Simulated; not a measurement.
# ScH3Br2: one candidate of a structure search

The task: take a trial cell of ScH3Br2 to zero force and stress.

Computed with an electronic-structure code (DFT PBE, scalar-relativistic, plane waves, PAW, unless a step's input says otherwise).

## 1. The structure to begin with

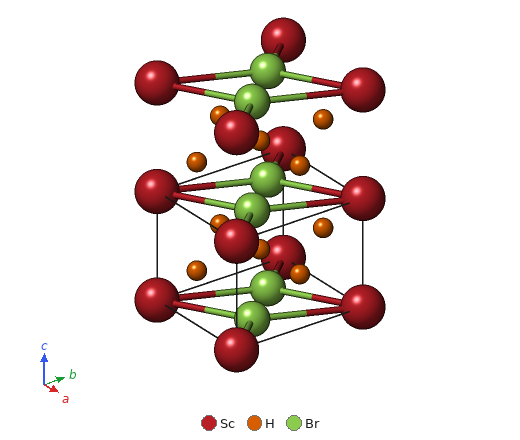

The starting structure, seen slightly off an axis (scandium red, hydrogen orange, bromine green). 1×1×2 cells are drawn. Atoms on the faces are drawn again on the opposite ones.

Coordinates:

```
Sc H Br
1.0
     6.08353    0.00000    0.00000
    -3.04176    5.26849    0.00000
     0.00000    0.00000    3.29341
Sc H Br
1 3 2
Cartesian
  0.0000 0.0000 0.0000
  3.0418 0.0000 1.6467
  1.5209 2.6342 1.6467
  -1.5209 2.6342 1.6467
  0.0000 3.5123 0.0000
  3.0418 1.7562 0.0000
```

A structure generator made this guess: species swapped into a database cell of SmB2Ru3 (P6/mmm, No. 191), with Sc on the Sm sites, Br on the B sites and H on the Ru sites. Lengths come from tabulated atomic sizes and are only a guess.

## 2. The guess as it stands, on a coarse mesh

Input file input.yaml:

```yaml
crystal:
  lattice:
    - [6.08352683, 0.0, 0.0]
    - [-3.04176341, 5.26848878, 0.0]
    - [0.0, 0.0, 3.29341127]
  atoms:
    - { symbol: Sc, position: [0.0, 0.0, 0.0] }
    - { symbol: H, position: [0.5, 0.0, 0.5] }
    - { symbol: H, position: [0.5, 0.5, 0.5] }
    - { symbol: H, position: [0.0, 0.5, 0.5] }
    - { symbol: Br, position: [0.33333333, 0.66666667, 0.0] }
    - { symbol: Br, position: [0.66666667, 0.33333333, 0.0] }
basis:
  ecutwfc: 420
kpoints:
  mp_grid: { grid: [3, 3, 6] }
hamiltonian:
  xc: pbe
scf:
  occupations: { method: gaussian, width: 0.1 }
  lower_state_search: "off"
output:
  forces: true
  stress: true
  eigenvalues: true
```

The run is started by

```sh
$ dft run input.yaml --threads 1 --pin off --max-ram 2560MiB --backend cpu --events-out ev --progress --plain --runs-dir out
```

What it wrote (excerpt; [...] marks lines left out):

```text
Warning: RAYON_NUM_THREADS=1 ignored (pool sized by the plan → 1); use --threads N
[...]
Pseudopotentials: kind: paw
Pseudopotential: Sc, paw, valence charge 11, recommended cutoff 420 eV (normal), Sc.paw
Pseudopotential: H, paw, valence charge 1, recommended cutoff 420 eV (normal), H.paw
Pseudopotential: Br, paw, valence charge 7, recommended cutoff 420 eV (normal), Br.paw
Functional definition: PBE
[...]
Crystal: 6 atoms, lattice volume = 105.557 Å³
Basis set: ecut = 420 eV, 2081 PW (Γ), exchange–correlation on 90×90×48 points (8 copies of the dense FFT grid, shifted against one another)
Bands: 20, of which v1, the nominal top of the filled ones, is band 14 counted from 1 (13 counted from 0)
Symmetry: 24 space group operations
[...]
  atom   1  Sc    -0.00000000     0.00000000     0.00000000
  atom   2  H      0.00000000     0.00000000     0.00000000
  atom   3  H     -0.00000000     0.00000000     0.00000000
  atom   4  H     -0.00000000     0.00000000     0.00000000
  atom   5  Br    -0.00000000     0.00000000     0.00000000
  atom   6  Br     0.00000000    -0.00000000     0.00000000
[...]
--- Stress (GPa, compression-positive) ---
       -9.199882       0.000000       0.000000
        0.000000      -9.199882       0.000000
        0.000000       0.000000       0.859917
  P = ⅓ Tr σ = -5.8466 GPa (-58.466 kbar)
--- Band table (eV; the first three rows and the last of 12) ---
  k-point 0: bands = ["-46.1206", "-24.8147", "-24.8147", "-24.3959", "-11.2438", "-10.4949", "-1.1841", "-1.1841", "1.5168", "1.5168", "2.2067", "3.2350", "3.8059", "4.4680", "5.8880", "5.8880", "6.4782", "6.5311", "6.5311", "6.9385"]
[...]
```

It took 1.4 s on 1 thread of AMD EPYC 7B13 (Zen 3), shared host; peak memory 0.41 GiB.

The probe gives pressure -5.8 GPa, largest force 0.00 eV/Å, gap on this mesh none (metal). A cheap, loose relaxation comes first.

## 3. Coarse relaxation

Edit input.yaml of step 2 so:

```diff
@@ -25 +25,6 @@
   eigenvalues: true
+relax:
+  adjacent_minimum: "off"
+  f_tol: 0.04
+  max_steps: 70
+  cell: { stress_tol: 0.4 }
```

The run is started by

```sh
$ dft run input.yaml --threads 1 --pin off --max-ram 2560MiB --backend cpu --events-out ev --progress --plain --runs-dir out
```

What it wrote:

```text
Warning: RAYON_NUM_THREADS=1 ignored (pool sized by the plan → 1); use --threads N
Engine: dft, x86_64-unknown-linux-gnu
[... 5 set-up lines as earlier in the session ...]
  parameter kappa = 0.804
  parameter beta = 0.06672455060314922
  exchange = pbe_x(kappa = kappa, mu = beta*pi^2/3)
  correlation = pbe_c(beta = beta)
Crystal: 6 atoms, lattice volume = 105.557 Å³
Basis set: ecut = 420 eV, 2081 PW (Γ), exchange–correlation on 90×90×48 points (8 copies of the dense FFT grid, shifted against one another)
Bands: 20, of which v1, the nominal top of the filled ones, is band 14 counted from 1 (13 counted from 0)
[... 1 set-up line as earlier in the session ...]
Space group: P6/mmm (ITA 191), of the structure as read, at distance tolerance 4.7e-5 Å
k-points: 12 of 54
Non-local potential: Sc, projectors of the file, l = 0: 3, l = 1: 2, l = 2: 3, l = 3: 1
Non-local potential: H, projectors of the file, l = 0: 2, l = 1: 1
Non-local potential: Br, projectors of the file, l = 0: 2, l = 1: 2, l = 2: 2
PAW form: soft (Blöchl's): semilocal exchange-correlation on the pseudo side does not see the compensation charge
PAW one-centre angular grid: Sc, 590 points (default); XC on 64 Gauss nodes
PAW one-centre angular grid: H, 110 points (default); XC on 64 Gauss nodes
PAW one-centre angular grid: Br, 110 points (default); XC on 64 Gauss nodes
Initial density: superposition of atomic densities (neutral atoms: chi_scale 0, normalization atom), corrected by the library's trained network
Initial wavefunctions: pseudopotential atomic-orbital guess
Functional: x = pbe(κ = 0.804, μ = 0.2195149727645171), c = pbe(β = 0.06672455060314922)
SCF iter   1: F=—  HF=-7744.572541 eV  |F-HF|=—  |Δ(HF+E_count)|=         —  Δρ=1.13e-2  dr2=2.92e-1  ethr=1.77e-3  ⟨swp⟩=6.2  Hψ=1147  notcnv=0
preconditioner: auto → Kerker (q_TF=auto, 2.187 Å⁻¹)  [metal: Δε(μ)=0.088 eV  Ē_g=6.639 eV  σ=0.100 eV  W_gap=0.45  n_scr=14 (ndim 8)  ℏωp=16.1 eV  f_vac=0.000  D(μ)=7.22/eV (n_scr^D=68)]
SCF iter   2: F=—  HF=-7744.555489 eV  |F-HF|=—  |Δ(HF+E_count)|=   1.71e-2  Δρ=5.26e-3  dr2=6.16e-2  ethr=1.04e-3  ⟨swp⟩=2.0  Hψ=383  notcnv=0  defer=2
SCF iter   3: F=—  HF=-7744.551393 eV  |F-HF|=—  |Δ(HF+E_count)|=   4.10e-3  Δρ=1.10e-3  dr2=1.81e-3  ethr=2.20e-4  ⟨swp⟩=1.3  Hψ=242  notcnv=0  defer=3
SCF iter   4: F=—  HF=-7744.551569 eV  |F-HF|=—  |Δ(HF+E_count)|=   1.76e-4  Δρ=2.79e-4  dr2=1.33e-4  ethr=6.45e-6  ⟨swp⟩=1.9  Hψ=300  notcnv=0  defer=3
SCF iter   5: F=—  HF=-7744.551616 eV  |F-HF|=—  |Δ(HF+E_count)|=   4.70e-5  Δρ=6.09e-5  dr2=6.68e-6  ethr=4.74e-7  ⟨swp⟩=2.8  Hψ=398  notcnv=0  defer=3
SCF iter   6: F=—  HF=-7744.551589 eV  |F-HF|=—  |Δ(HF+E_count)|=   2.76e-5  Δρ=1.71e-5  dr2=3.10e-7  ethr=2.38e-8  ⟨swp⟩=2.7  Hψ=366  notcnv=0  defer=4
SCF iter   7: F=-7744.551589 eV  HF=-7744.551589 eV  |F-HF|=3.99e-9  |Δ(HF+E_count)|=   1.85e-7  Δρ=3.97e-6  dr2=1.87e-8  ethr=3.57e-10  ⟨swp⟩=7.4  Hψ=1081  notcnv=0
SCF 1 converged in 7 iterations: F = -7744.551589 eV  dr2 = 1.87e-8
relax step   1: F+E_penalty+E_count = -7744.55158908 eV  Δ(F+E_penalty+E_count) = +0.000e0 eV  max|allowed force component| = 1.758e-16 eV/Å  Δτ_max = 0.0000 Å  P = -5.847 GPa  Ω = 105.557 Å³  (7 SCF iters, dr2 threshold 1.00e-7 eV, accepted)
Crystal: 6 atoms, lattice volume = 96.344 Å³
Basis set: ecut = 420 eV, 1907 PW (Γ), exchange–correlation on 90×90×48 points (8 copies of the dense FFT grid, shifted against one another)
Initial density: handed on by an earlier stage of this run
Initial wavefunctions: those handed on with the density
iter 1 solved again at ethr=2.41e-3 eV; its pass at ethr=3.10e-3 eV (dr2=6.75e-1 eV) is discarded
SCF iter   1: F=—  HF=-7745.173278 eV  |F-HF|=—  |Δ(HF+E_count)|=         —  Δρ=1.45e-2  dr2=6.74e-1  ethr=2.41e-3  ⟨swp⟩=1.0  Hψ=1465  notcnv=0
preconditioner: auto → Kerker (q_TF=auto, 2.220 Å⁻¹)  [metal: Δε(μ)=0.041 eV  Ē_g=6.906 eV  σ=0.100 eV  W_gap=0.22  n_scr=14 (ndim 8)  ℏωp=16.9 eV  f_vac=0.000  D(μ)=5.64/eV (n_scr^D=56)]
SCF iter   2: F=—  HF=-7745.123856 eV  |F-HF|=—  |Δ(HF+E_count)|=   4.94e-2  Δρ=7.47e-3  dr2=1.92e-1  ethr=2.41e-3  ⟨swp⟩=1.4  Hψ=245  notcnv=0
SCF iter   3: F=—  HF=-7745.101450 eV  |F-HF|=—  |Δ(HF+E_count)|=   2.24e-2  Δρ=1.25e-3  dr2=4.54e-3  ethr=6.87e-4  ⟨swp⟩=1.5  Hψ=271  notcnv=0
SCF iter   4: F=—  HF=-7745.101020 eV  |F-HF|=—  |Δ(HF+E_count)|=   4.30e-4  Δρ=3.09e-4  dr2=8.39e-5  ethr=1.62e-5  ⟨swp⟩=1.4  Hψ=300  notcnv=0
SCF iter   5: F=—  HF=-7745.101015 eV  |F-HF|=—  |Δ(HF+E_count)|=   5.17e-6  Δρ=6.27e-5  dr2=4.77e-6  ethr=3.00e-7  ⟨swp⟩=2.2  Hψ=369  notcnv=0
SCF iter   6: F=-7745.101017 eV  HF=-7745.101017 eV  |F-HF|=3.97e-8  |Δ(HF+E_count)|=   1.55e-6  Δρ=9.07e-6  dr2=7.00e-8  ethr=2.14e-9  ⟨swp⟩=8.1  Hψ=1190  notcnv=0
SCF 2 converged in 6 iterations: F = -7745.101017 eV  dr2 = 7.00e-8
relax step   2: F+E_penalty+E_count = -7745.10101675 eV  Δ(F+E_penalty+E_count) = -5.494e-1 eV  max|allowed force component| = 8.943e-17 eV/Å  Δτ_max = 0.0000 Å  P = -4.856 GPa  Ω = 96.344 Å³  energy of the carried Pulay correction = +3.290e-3 eV  (6 SCF iters, dr2 threshold 6.00e-7 eV, accepted)
Crystal: 6 atoms, lattice volume = 86.842 Å³
Basis set: ecut = 420 eV, 1709 PW (Γ), exchange–correlation on 90×90×48 points (8 copies of the dense FFT grid, shifted against one another)
iter 1 solved again at ethr=2.81e-3 eV; its pass at ethr=3.10e-3 eV (dr2=7.86e-1 eV) is discarded
SCF iter   1: F=—  HF=-7745.544399 eV  |F-HF|=—  |Δ(HF+E_count)|=         —  Δρ=1.67e-2  dr2=7.86e-1  ethr=2.81e-3  ⟨swp⟩=1.0  Hψ=1447  notcnv=0
preconditioner: auto → none  [metal: Δε(μ)=0.025 eV  Ē_g=7.295 eV  σ=0.100 eV  W_gap=0.14  n_scr=8 (ndim 8)  ℏωp=17.8 eV  f_vac=0.000  D(μ)=4.63/eV (n_scr^D=44)]
SCF iter   2: F=—  HF=-7745.456218 eV  |F-HF|=—  |Δ(HF+E_count)|=   8.82e-2  Δρ=5.83e-3  dr2=6.90e-2  ethr=2.81e-3  ⟨swp⟩=1.6  Hψ=248  notcnv=0
SCF iter   3: F=—  HF=-7745.445986 eV  |F-HF|=—  |Δ(HF+E_count)|=   1.02e-2  Δρ=1.09e-3  dr2=1.94e-3  ethr=2.46e-4  ⟨swp⟩=2.0  Hψ=401  notcnv=0  defer=4
SCF iter   4: F=—  HF=-7745.445973 eV  |F-HF|=—  |Δ(HF+E_count)|=   1.38e-5  Δρ=2.70e-4  dr2=4.09e-5  ethr=6.92e-6  ⟨swp⟩=2.1  Hψ=300  notcnv=0  defer=4
SCF iter   5: F=—  HF=-7745.446000 eV  |F-HF|=—  |Δ(HF+E_count)|=   2.78e-5  Δρ=3.89e-5  dr2=6.71e-7  ethr=1.46e-7  ⟨swp⟩=2.8  Hψ=422  notcnv=0  defer=4
SCF iter   6: F=-7745.446001 eV  HF=-7745.446001 eV  |F-HF|=3.73e-8  |Δ(HF+E_count)|=   6.79e-7  Δρ=1.17e-5  dr2=1.11e-7  ethr=2.14e-9  ⟨swp⟩=7.8  Hψ=1084  notcnv=0
SCF 3 converged in 6 iterations: F = -7745.446001 eV  dr2 = 1.11e-7
relax step   3: F+E_penalty+E_count = -7745.44600107 eV  Δ(F+E_penalty+E_count) = -3.450e-1 eV  max|allowed force component| = 1.079e-16 eV/Å  Δτ_max = 0.0000 Å  P = -1.856 GPa  Ω = 86.842 Å³  energy of the carried Pulay correction = +7.018e-3 eV  (6 SCF iters, dr2 threshold 6.00e-7 eV, accepted)
[... 12 lines left out ...]
relax step   4: F+E_penalty+E_count = -7745.58588154 eV  Δ(F+E_penalty+E_count) = -1.399e-1 eV  max|allowed force component| = 1.079e-16 eV/Å  Δτ_max = 0.0000 Å  P = +0.644 GPa  Ω = 81.383 Å³  energy of the carried Pulay correction = +9.322e-3 eV  (6 SCF iters, dr2 threshold 6.00e-7 eV, accepted)
[... 11 lines left out ...]
relax step   5: F+E_penalty+E_count = -7745.65952924 eV  Δ(F+E_penalty+E_count) = -7.365e-2 eV  max|allowed force component| = 4.934e-17 eV/Å  Δτ_max = 0.0000 Å  P = +1.165 GPa  Ω = 81.812 Å³  energy of the carried Pulay correction = +9.120e-3 eV  (6 SCF iters, dr2 threshold 6.00e-7 eV, accepted)
[... 11 lines left out ...]
relax step   6: F+E_penalty+E_count = -7745.71997417 eV  Δ(F+E_penalty+E_count) = -6.044e-2 eV  max|allowed force component| = 7.093e-17 eV/Å  Δτ_max = 0.0000 Å  P = +0.993 GPa  Ω = 83.204 Å³  energy of the carried Pulay correction = +8.505e-3 eV  (6 SCF iters, dr2 threshold 6.00e-7 eV, accepted)
[... 11 lines left out ...]
relax step   7: F+E_penalty+E_count = -7745.72615645 eV  Δ(F+E_penalty+E_count) = -6.182e-3 eV  max|allowed force component| = 2.005e-16 eV/Å  Δτ_max = 0.0000 Å  P = -0.573 GPa  Ω = 86.438 Å³  energy of the carried Pulay correction = +7.131e-3 eV  (6 SCF iters, dr2 threshold 6.00e-7 eV, accepted)
[... 12 lines left out ...]
relax step   8: F+E_penalty+E_count = -7745.72950880 eV  Δ(F+E_penalty+E_count) = -3.352e-3 eV  max|allowed force component| = 1.079e-16 eV/Å  Δτ_max = 0.0000 Å  P = +0.023 GPa  Ω = 85.227 Å³  energy of the carried Pulay correction = +7.639e-3 eV  (6 SCF iters, dr2 threshold 6.00e-7 eV, accepted)
Basis set: ecut = 420 eV, 1711 PW (Γ), exchange–correlation on 72×72×54 points (8 copies of the dense FFT grid, shifted against one another)
Initial wavefunctions: pseudopotential atomic-orbital guess (no wavefunctions were taken with the density)
iter 1 solved again at ethr=2.25e-7 eV; its pass at ethr=3.10e-3 eV (dr2=6.31e-5 eV) is discarded
SCF iter   1: F=—  HF=-7745.733649 eV  |F-HF|=—  |Δ(HF+E_count)|=         —  Δρ=4.71e-4  dr2=1.67e-5  ethr=2.25e-7  ⟨swp⟩=3.5  Hψ=1889  notcnv=0
preconditioner: auto → Resta (q_TF=auto, 2.266 Å⁻¹)  ε∞=6.5  [insulator: Δε(μ)=0.145 eV  Ē_g=7.672 eV  σ=0.100 eV  W_gap=0.62  n_scr=20 (ndim 8)  ℏωp=18.0 eV  f_vac=0.000  D(μ)=3.14/eV (n_scr^D=26)  ε∞_Penn≈6.5]
SCF iter   2: F=—  HF=-7745.733896 eV  |F-HF|=—  |Δ(HF+E_count)|=   2.47e-4  Δρ=2.48e-4  dr2=4.67e-6  ethr=5.95e-8  ⟨swp⟩=2.0  Hψ=326  notcnv=0
SCF iter   3: F=—  HF=-7745.734001 eV  |F-HF|=—  |Δ(HF+E_count)|=   1.05e-4  Δρ=7.08e-6  dr2=2.43e-8  ethr=1.67e-8  ⟨swp⟩=2.1  Hψ=356  notcnv=0
SCF iter   4: F=—  HF=-7745.734003 eV  |F-HF|=—  |Δ(HF+E_count)|=   2.43e-6  Δρ=1.75e-6  dr2=1.55e-9  ethr=8.67e-11  ⟨swp⟩=2.0  Hψ=363  notcnv=0
iter 5 did not close the SCF: its close was put off for the readings that it lacked (scf_convergence_deferred on its scf_iter line)
SCF iter   5: F=-7745.734003 eV  HF=-7745.734003 eV  |F-HF|=9.09e-13  |Δ(HF+E_count)|=   2.35e-9  Δρ=1.69e-7  dr2=3.27e-11  ethr=5.55e-12  ⟨swp⟩=2.1  Hψ=336  notcnv=0
SCF iter   6: F=-7745.734003 eV  HF=-7745.734003 eV  |F-HF|=1.82e-12  |Δ(HF+E_count)|=  9.09e-12  Δρ=3.39e-8  dr2=1.57e-12  ethr=1.00e-12  ⟨swp⟩=2.2  Hψ=700  notcnv=0
SCF 9 converged in 6 iterations: F = -7745.734003 eV  dr2 = 1.57e-12
relax step   9: F+E_penalty+E_count = -7745.73400348 eV  Δ(F+E_penalty+E_count) = -4.495e-3 eV  max|allowed force component| = 7.401e-17 eV/Å  Δτ_max = 0.0000 Å  P = +0.092 GPa  Ω = 85.227 Å³  stress off target by 2.15e-1 GPa  SCF on the basis re-selected at this cell (its energy is not comparable with the rows above)  (6 SCF iters)
basis re-selected at this cell: Δ(F+E_penalty+E_count) = -4.495e-3 eV, ΔP = +0.069 GPa vs the last step (what re-selecting the basis moved, of the pressure what is left beyond the Pulay correction that the steps carried, after the strain that the cell walked since its last selection, with what the two solves' SCF thresholds leave and, on support functions, any second-order correction that the steps lacked; it is no measure of the basis error at this ecutwfc). The dense FFT grid was sized anew with the basis: this SCF ran on 36×36×27 points, the steps before it on 45×45×24, so part of this shift can come from that change (see relax.cell in the input reference). This SCF's stress stands 2.15e-1 GPa from its target on what of the cell is left free (relax.cell.stress_tol is 4.00e-1 GPa) and its largest allowed force component is 7.40e-17 eV/Å (relax.f_tol is 4.00e-2 eV/Å): within both
SCF converged after 6 iterations
Free energy (F): -7745.734003 eV
Harris-Foulkes:  -7745.734003 eV  (|F-HF|=1.82e-12)
Internal energy: -7745.718316 eV  (E = F + TS)
E sigma→0 (E₀):  -7745.726160 eV
Entropy (-TS):   -0.015688 eV (-2.615 meV/atom)
Fermi energy:    7.031189 eV
--- Per-component energies (eV) ---
  E_band       = -209.670398
  E_kinetic    = 562.090909
  E_local      = -1341.328987  (includes V_loc(G=0)·N_el)
  E_nonlocal   = 226.973108
  E_hartree    = 425.050322
  E_xc         = -656.428140
  E_vxc        = -366.708442  (∫ρ·V_xc dr)
  E_paw        = -5450.226562  (= ΣΔE_a)
  E_vpaw       = -140.795046  (= ΣTr[D̂ρ^β])
  E_aug_tail   = -0.002599  (compensation charges beyond the density's cutoff)
  E_ewald      = -1511.846368
  E_smearing   = -0.015688  (= −TS)
  E_closure    = 0.000000  (closes the sum)
  Σ components = -7745.734003   (vs F -7745.734003, Δ=0.00e0)
--- Forces (eV/Å), atoms counted from 1 ---
  atom   1  Sc    -0.00000000    -0.00000000     0.00000000
  atom   2  H      0.00000000    -0.00000000     0.00000000
  atom   3  H      0.00000000     0.00000000     0.00000000
  atom   4  H      0.00000000     0.00000000     0.00000000
  atom   5  Br    -0.00000000     0.00000000    -0.00000000
  atom   6  Br     0.00000000     0.00000000     0.00000000
  max |Σ_I F_I| component: 5.55e-17 eV/Å
--- Stress (GPa, compression-positive) ---
        0.030291      -0.000000       0.000000
       -0.000000       0.030291      -0.000000
        0.000000      -0.000000       0.215050
  P = ⅓ Tr σ = 0.0919 GPa (0.919 kbar)
--- Band table (eV; the first three rows and the last of 12) ---
  k-point 0: bands = ["-43.9991", "-22.6053", "-22.6053", "-22.5208", "-10.4044", "-8.1125", "0.0604", "0.0604", "2.7871", "3.4194", "3.7917", "3.7917", "4.8283", "7.6498", "7.9457", "7.9457", "8.1307", "8.1307", "9.3189", "9.3308"]
  k-point 1: bands = ["-43.9987", "-22.6047", "-22.6047", "-22.5285", "-10.3355", "-8.0755", "0.2061", "0.2061", "1.0126", "3.8692", "3.8692", "4.4122", "5.4392", "7.3128", "7.3128", "7.9056", "7.9056", "8.0050", "9.1930", "9.1930"]
  k-point 2: bands = ["-43.9978", "-22.6033", "-22.6033", "-22.5440", "-10.1897", "-7.9996", "-0.4107", "0.5474", "0.5474", "3.7063", "4.0427", "4.0427", "6.1378", "6.1378", "7.4729", "7.4729", "7.5165", "8.5457", "9.1221", "9.1221"]
  k-point 11: bands = ["-43.9972", "-22.6076", "-22.6076", "-22.5513", "-9.1467", "-9.1467", "0.0572", "0.4682", "0.4682", "2.8177", "2.8177", "4.8099", "5.8786", "7.5172", "7.5172", "8.0027", "8.0027", "8.6546", "9.1424", "9.1424"]
--- Relaxed structure (8 steps of the walk, 8 accepted, 1 SCFs on fresh bases) ---
  F+E_penalty+E_count = -7745.73400348 eV   max|allowed force component| = 7.401e-17 eV/Å   (the final SCF, on the basis selected at the relaxed cell)
  cell:  # Å, volume = 85.2266 Å³
    - [5.047287389294892, -2.3950356353428367e-9, 0.0]
    - [-2.5236436925732844, 4.371079100527732, 0.0]
    - [0.0, 0.0, 3.863032152558494]
  atoms:
    - { symbol: Sc, position: [3.018812343844205e-35, -9.219828158843606e-35, 0.0] }
    - { symbol: H, position: [0.5, 5.169878828456423e-26, 0.5000000000000001] }
    - { symbol: H, position: [0.5, 0.49999999999999994, 0.5000000000000001] }
    - { symbol: H, position: [-2.7755575615628914e-17, 0.49999999999999994, 0.5000000000000001] }
    - { symbol: Br, position: [0.33333333333333337, 0.6666666666666667, 0.0] }
    - { symbol: Br, position: [0.6666666666666666, 0.3333333333333333, 0.0] }
```

It took 13 s on 1 thread of AMD EPYC 7B13 (Zen 3), shared host; peak memory 0.43 GiB.

Step by step:

```csv
step,E - E(step 1) (eV/cell),largest force component (eV/Å),pressure (GPa),volume (Å³)
1,0.0000,0.0000,-5.85,105.56
2,-0.5494,0.0000,-4.86,96.34
3,-0.8944,0.0000,-1.86,86.84
4,-1.0343,0.0000,0.64,81.38
5,-1.1079,0.0000,1.16,81.81
6,-1.1684,0.0000,0.99,83.20
7,-1.1746,0.0000,-0.57,86.44
8,-1.1779,0.0000,0.02,85.23
9,-1.1824,0.0000,0.09,85.23
```

Step 1 is the start. Step 9 repeats the geometry before it on a plane-wave basis chosen anew for that cell, so its energy need not be comparable with the rows above.

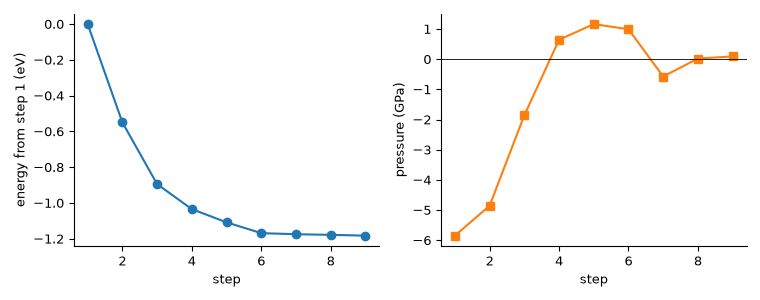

Energy and pressure along the relaxation.

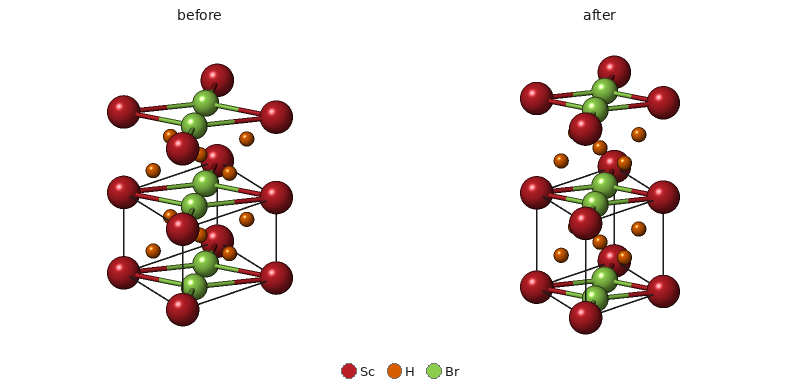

Before and after, at one scale.

|  | before | after | change |
| --- | --- | --- | --- |
| a (Å) | 6.084 | 5.047 | -17.0 % |
| b (Å) | 6.084 | 5.047 | -17.0 % |
| c (Å) | 3.293 | 3.863 | +17.3 % |
| volume (Å³/atom) | 17.59 | 14.20 | -19.3 % |
| shortest distance (Å) | 2.407 | 2.419 | +0.5 % |
| space group (0.01 Å) | P6/mmm | P6/mmm | same |

Forces and stress were held to the start's 24 operations: a distortion of lower symmetry was not tested.

[end of part 1 of 3]
